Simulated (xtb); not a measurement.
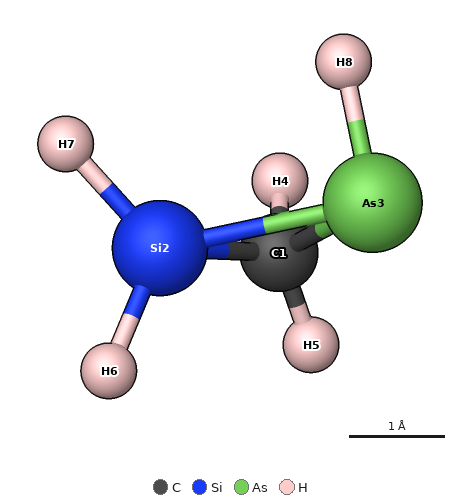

The structure (ball-and-stick view, seen at a tilt; atoms are numbered from 1 in the order of the input). Bond lengths as drawn: As–C 2.05 Å, As–H 1.53 Å, As–Si 2.32 Å, C–H 1.08 to 1.09 Å, C–Si 1.84 Å and H–Si 1.48 Å.

**Calculation of the molecule and its ions, with input and output: CH$_{5}$AsSi (charge +1)**

The run: calculation of the molecule and its ions of CH$_{5}$AsSi, charge +1. Method and program: GFN1-xTB, GBSA solvent cs2 (xtb 6.7.1).

Some settings of this run were made unusual or wrong on purpose. The geometry comes from this level: PBE0-D4/def2-TZVP.

### Input (input.xyz)
```
8
CH5AsSi
C     -0.770300     0.017900    -0.576000
Si     0.707800     0.663100     0.315700
As    -0.538100    -1.122700     1.107200
H     -0.667200    -0.524000    -1.509300
H     -1.690700     0.591800    -0.522300
H      0.581300     1.973900     0.990500
H      2.040800     0.422300    -0.277100
H      0.428400    -2.079400     0.415600
```

Run on 1 thread of Arm Neoverse V1, 24 GiB of memory available, shared host.

Launch command:
```bash
xtb input.xyz --gbsa cs2 --vea --iterations 80 --chrg 1 --gfn 2 --parallel 1 > run.log
```

### What the program printed
```
* xtb version 6.7.1
   ID    Z sym.   atoms
    1    6 C      1
    2   14 Si     2
    3   33 As     3
    4    1 H      4-8

           -------------------------------------------------
          |                Calculation Setup                |
           -------------------------------------------------

          program call               : xtb input.xyz --gbsa cs2 --vea --iterations 80 --chrg 1 --gfn 2 --parallel 1
          coordinate file            : input.xyz
          omp threads                :                     1

           -------------------------------------------------
          |                 G F N 1 - x T B                 |
           -------------------------------------------------

      * Hamiltonian:
        H0-scaling (s, p, d)           1.850000    2.250000    2.000000
        zeta-weighting                 0.000000
      * Dispersion:
        s8                             2.400000
        a1                             0.630000
        a2                             5.000000
        s9                             0.000000
      * Repulsion:
        kExp                           1.500000
        rExp                           1.000000
      * Coulomb:
        alpha                          2.000000
        third order                    atomic
        anisotropic                    false
      * Halogen bond correction:
        rad-scale                      1.300000
        damping                        0.440000

      * Solvation model:               GBSA
        Solvent                        cs2
        Parameter file                 internal GFN1-xTB/GBSA
        Dielectric constant                2.6000E+00
        Reference state                gsolv [1 M gas/solution]
        Free energy shift                  5.3854E-03 Eh       3.3794E+00 kcal/mol
        Temperature                        2.9815E+02 K
        Density                            1.2660E+00 kg/L
        Solvent mass                       7.6130E+01 g/mol
        Interaction kernel             Still
        Born radius scaling (c1)           1.1827E+00
        Born radii integrator          GBOBC
        Born offset                        1.5171E-02 a0       2.8668E-02 AA
        H-bond correction              false
        Ion screening                  false
        Surface tension                    1.0000E-05 Eh       1.5569E+01 dyn/cm
        Grid points                               230 per atom

          ...................................................
          :                      SETUP                      :
          :.................................................:
          :  # basis functions                  34          :
          :  # atomic orbitals                  32          :
          :  # shells                           18          :
          :  # electrons                        17          :
          :  # halogen bonds                     0          :
          :  max. iterations                    80          :
          :  Hamiltonian                  GFN1-xTB          :
          :  restarted?                      false          :
          :  GBSA solvation                   true          :
          :  PC potential                    false          :
          :  electronic temp.          300.0000000     K    :
          :  accuracy                    1.0000000          :
          :  -> integral cutoff          0.2500000E+02      :
          :  -> integral neglect         0.1000000E-07      :
          :  -> SCF convergence          0.1000000E-05 Eh   :
          :  -> wf. convergence          0.2000000E-04 e    :
          :  Broyden damping             0.4000000          :
          :  net charge                          1          :
          :  unpaired electrons                  1          :
          ...................................................

 iter      E             dE          RMSdq      gap      omega  full diag
   1     -8.4236030 -0.842360E+01  0.653E+00    4.06       0.0  T
   2     -7.8221223  0.601481E+00  0.723E+00    3.10       1.0  T
   3     -8.5701928 -0.748070E+00  0.312E+00    4.11       1.0  T
   4     -8.6073931 -0.372003E-01  0.979E-01    3.86       1.0  T
   5     -8.6194598 -0.120667E-01  0.350E-01    4.04       1.0  T
   6     -8.6215758 -0.211602E-02  0.115E-01    3.96       1.0  T
   7     -8.6216842 -0.108343E-03  0.740E-02    3.97       1.0  T
   8     -8.6217844 -0.100238E-03  0.574E-03    3.98       6.2  T
   9     -8.6217849 -0.485224E-06  0.989E-04    3.98      35.8  T
  10     -8.6217849 -0.388555E-08  0.516E-04    3.98      68.6  T
  11     -8.6217849 -0.478985E-08  0.180E-04    3.98     196.5  T
  12     -8.6217849 -0.345873E-09  0.241E-05    3.98    1469.9  T

   *** convergence criteria satisfied after 12 iterations ***

         #    Occupation            Energy/Eh            Energy/eV
      -------------------------------------------------------------
         1        2.0000           -0.8491809             -23.1074
       ...           ...                  ...                  ...
         3        2.0000           -0.6884798             -18.7345
         4        2.0000           -0.6247500             -17.0003
         5        2.0000           -0.5815902             -15.8259
         6        2.0000           -0.5636735             -15.3383
         7        2.0000           -0.5547117             -15.0945
         8        2.0000           -0.5362980             -14.5934
         9        1.0000           -0.4966213             -13.5138 (HOMO)
        10                         -0.3504841              -9.5372 (LUMO)
        11                         -0.3336474              -9.0790
        12                         -0.2980281              -8.1098
        13                         -0.2775523              -7.5526
        14                         -0.2604778              -7.0880
       ...                                ...                  ...
        32                          1.4086516              38.3314
      -------------------------------------------------------------
                  HL-Gap            0.1461372 Eh            3.9766 eV
             Fermi-level           -0.4700062 Eh          -12.7895 eV

 SCC (total)                   0 d,  0 h,  0 min,  0.006 sec
 SCC setup                      ...        0 min,  0.000 sec (  3.143%)
 Dispersion                     ...        0 min,  0.000 sec (  0.341%)
 classical contributions        ...        0 min,  0.000 sec (  0.109%)
 integral evaluation            ...        0 min,  0.001 sec ( 24.830%)
 iterations                     ...        0 min,  0.002 sec ( 32.740%)
 molecular gradient             ...        0 min,  0.002 sec ( 36.841%)
 printout                       ...        0 min,  0.000 sec (  1.758%)

         :::::::::::::::::::::::::::::::::::::::::::::::::::::
         ::                     SUMMARY                     ::
         :::::::::::::::::::::::::::::::::::::::::::::::::::::
         :: total energy              -8.543574758913 Eh    ::
         :: w/o Gsasa/hb/shift        -8.544080922351 Eh    ::
         :: gradient norm              0.051075410289 Eh/a0 ::
         :: HOMO-LUMO gap              3.976595174681 eV    ::
         ::.................................................::
         :: SCC energy                -8.621784901092 Eh    ::
         :: -> electrostatic           0.107139928352 Eh    ::
         :: -> Gsolv                  -0.056803509953 Eh    ::
         ::    -> Gelec               -0.057309673391 Eh    ::
         ::    -> Gsasa               -0.004879279155 Eh    ::
         ::    -> Ghb                  0.000000000000 Eh    ::
         ::    -> Gshift               0.005385442593 Eh    ::
         :: repulsion energy           0.080797021328 Eh    ::
         :: dispersion energy         -0.002586879149 Eh    ::
         :: halogen bond corr.         0.000000000000 Eh    ::
         :: add. restraining           0.000000000000 Eh    ::
         :: total charge               1.000000000000 e     ::
         :::::::::::::::::::::::::::::::::::::::::::::::::::::

           -------------------------------------------------
          |        vertical delta SCC EA calculation        |
           -------------------------------------------------

 iter      E             dE          RMSdq      gap      omega  full diag
   1     -8.9922994 -0.899230E+01  0.213E+00    3.98       0.0  T
   2     -8.8712124  0.121087E+00  0.336E+00    3.48       1.0  T
   3     -9.0543653 -0.183153E+00  0.110E+00    3.85       1.0  T
   4     -9.0508473  0.351801E-02  0.950E-01    3.77       1.0  T
   5     -9.0549301 -0.408276E-02  0.373E-01    3.81       1.0  T
   6     -9.0554954 -0.565288E-03  0.884E-02    3.82       1.0  T
   7     -9.0555699 -0.745607E-04  0.564E-03    3.83       6.3  T
   8     -9.0555703 -0.374113E-06  0.397E-03    3.83       8.9  T
   9     -9.0555704 -0.123573E-06  0.705E-04    3.83      50.1  T
  10     -9.0555704 -0.293192E-08  0.202E-04    3.83     174.8  T
  11     -9.0555704 -0.370211E-10  0.390E-05    3.83     907.1  T
  12     -9.0555704 -0.184830E-10  0.173E-05    3.83    2047.0  T
     SCC iter.                  ...        0 min,  0.002 sec
     gradient                   ...        0 min,  0.002 sec
------------------------------------------------------------------------
empirical EA shift (eV):    4.8455
delta SCC EA (eV):    6.9584
------------------------------------------------------------------------
           -------------------------------------------------
          |                Property Printout                |
           -------------------------------------------------

    * Orbital Energies and Occupations

         #    Occupation            Energy/Eh            Energy/eV
      -------------------------------------------------------------
         1        2.0000           -0.7118344             -19.3700
         2        2.0000           -0.6165850             -16.7781
         3        2.0000           -0.5814486             -15.8220
         4        2.0000           -0.5178969             -14.0927
         5        2.0000           -0.4715474             -12.8315
         6        2.0000           -0.4696650             -12.7802
         7        2.0000           -0.4487631             -12.2115
         8        2.0000           -0.4138779             -11.2622
         9        2.0000           -0.3748456             -10.2001 (HOMO)
        10                         -0.2340319              -6.3683 (LUMO)
        11                         -0.2069969              -5.6327
        12                         -0.1798851              -4.8949
        13                         -0.1619029              -4.4056
        14                         -0.1354925              -3.6869
        15                         -0.1065452              -2.8992
        16                         -0.0985864              -2.6827
        17                         -0.0853031              -2.3212
        18                         -0.0665290              -1.8103
        19                         -0.0629352              -1.7126
        20                         -0.0530056              -1.4424
       ...                                ...                  ...
        32                          1.5123844              41.1541
      -------------------------------------------------------------
                  HL-Gap            0.1408138 Eh            3.8317 eV
             Fermi-level           -0.3044387 Eh           -8.2842 eV

  Mulliken/CM5 charges         n(s)   n(p)   n(d)
     1     -0.21158 -0.26514   1.043  3.168  0.000
     2      0.16813 -0.07370   1.305  1.938  0.589
     3      0.07342  0.02722   1.826  3.084  0.016
     4      0.05108  0.10820   0.949  0.000  0.000
     5      0.04735  0.10520   0.953  0.000  0.000
     6     -0.06227  0.01965   1.062  0.000  0.000
     7     -0.05757  0.02453   1.058  0.000  0.000
     8     -0.00857  0.05402   1.009  0.000  0.000

Wiberg/Mayer (AO) data.
largest (>0.10) Wiberg bond orders for each atom

 ---------------------------------------------------------------------------
     #   Z sym  total        # sym  WBO       # sym  WBO       # sym  WBO
 ---------------------------------------------------------------------------
     1   6      3.953 --     2      1.157     4      0.952     5      0.949
                             3      0.850
     2  14      4.309 --     3      1.159     1      1.157     6      0.920
                             7      0.919
     3  33      2.985 --     2      1.159     8      0.927     1      0.850
     4   1      0.997 --     1      0.952
     5   1      1.001 --     1      0.949
     6   1      0.994 --     2      0.920
     7   1      0.995 --     2      0.919
     8   1      1.004 --     3      0.927
 ---------------------------------------------------------------------------

Topologies differ in total number of bonds
Writing topology from bond orders to xtbtopo.mol

 dipole moment from electron density (au)
     X       Y       Z
   0.1910   0.2752  -0.2646  total (Debye):    1.085

           -------------------------------------------------
          | TOTAL ENERGY               -8.977360303723 Eh   |
          | GRADIENT NORM               0.034608754814 Eh/α |
          | HOMO-LUMO GAP               3.831737681482 eV   |
           -------------------------------------------------

------------------------------------------------------------------------
------------------------------------------------------------------------
 total:
 *  cpu-time:     0 d,  0 h,  0 min,  0.017 sec
 * ratio c/w:     0.999 speedup
 SCF:
 *  cpu-time:     0 d,  0 h,  0 min,  0.011 sec
 * ratio c/w:     0.998 speedup
```

### Standard error
```
normal termination of xtb
```

### Outcome

```tsv
quantity	value
outcome	converged
electrons treated	17
total energy	−8.543575 hartree
dispersion energy	−0.002587 hartree
solvation energy	−0.056804 hartree
basis functions	34
peak memory	0.076 GiB
```

### Diagnosis

Some settings of this run were drawn to be unusual or wrong (max_iter set to 80; charge set to 1 (from 0)). It converged; results that depend on the unusual settings are not reference values.
